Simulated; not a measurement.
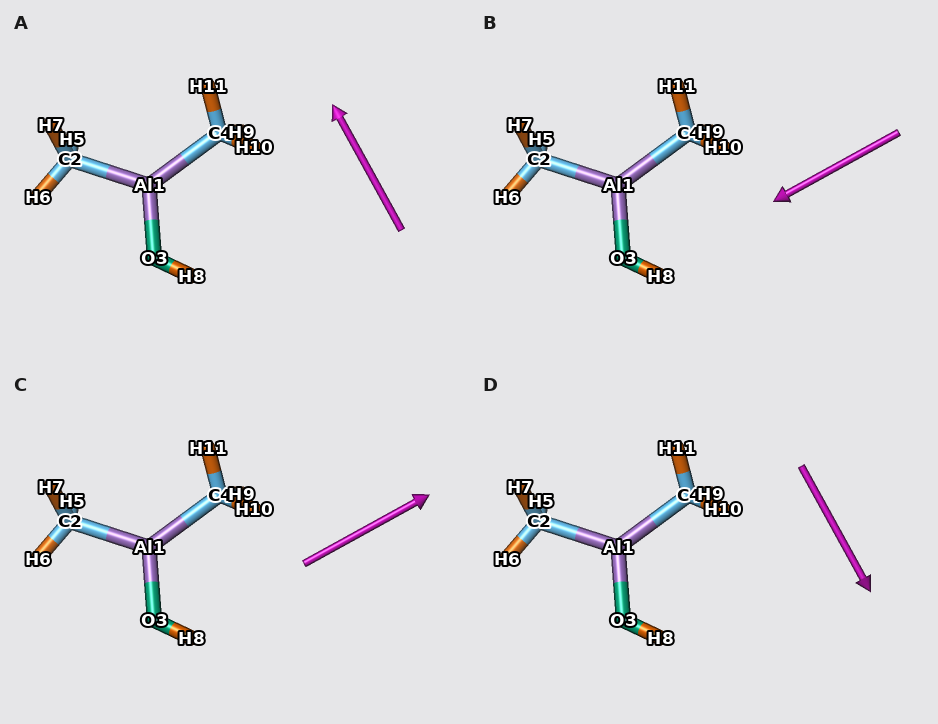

The same molecule four times, each with an arrow. The computed structure is the end point of a PBE0-D4/def2-TZVP optimisation. Method: RKS PBE0-D4/def2-TZVP.

**Which arrow points along the dipole moment, from the negative to the positive end?**

C. The dipole moment is 1.32 D; it points from the side of H6 to the side of H10 (the outermost atoms at the two ends).

Timing: the PBE0-D4/def2-TZVP vibrational analysis behind this (11 atoms in its input) needed 1.7 min of wall time on 4 threads of Arm Neoverse V1. The host was shared with other jobs. The program was a development build.
